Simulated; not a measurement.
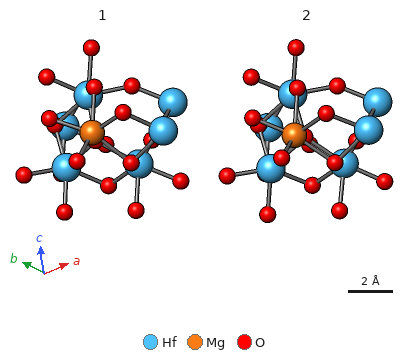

Two geometries of a defect cell of composition Hf$_{31}$MgO$_{63}$ (cell charge +1), drawn at one scale. One is the start of a relaxation, the other its converged end. Style: ball-and-stick. Shown: the atoms within 4.2 Å of the atom that moves most (axes of the cell of the calculation (origin shifted)), from a free direction.

Theory: DFT, PBEsol, PAW, plane waves. (plane-wave cutoff 420 eV; k-point mesh 1 × 1 × 1; mesh shifted by (0.25, 0.25, 0.25); collinear spin; atoms relaxed in a fixed cell; force threshold 0.03 eV/Å; at most 80 steps)

### Which one is relaxed?

Structure 1 is the relaxed one. The largest move is that of an O atom, 0.33 Å along [−3 0 −1]. Largest moves by element: O 0.33 Å, Hf 0.23 Å, Mg 0.18 Å. The cell stays as it was. Among the contacts that change: Hf–O 2.280 → 2.047 Å, Hf–Hf 3.449 → 3.285 Å, Hf–O 2.232 → 2.089 Å, Hf–O 2.205 → 2.091 Å. Among the angles between lasting bonds that change: Hf–O–Mg 99.7° → 122.8°, O–Mg–O 146.7° → 126.7°, O–Hf–O 134.2° → 118.5°. The energy falls by 3.117 eV per cell of the calculation in 5 geometry steps. The largest force component goes from 3.1 to 0.026 eV/Å.

Limits of the set-up: the cell is charged, on a uniform background, and energies carry no finite-size correction.

The PBEsol relaxation behind this (95 atoms in its input) took 23 s of wall time on one NVIDIA H100 GPU, with 4 threads of AMD EPYC 7R13. Command: `dft run in.yaml --threads 4 --pin off --max-ram 42750MiB --runs-dir r --events-out ev --progress --plain --backend cuda --devices 0, --max-vram 37GiB`. The host was shared with other jobs. The program was a development build.
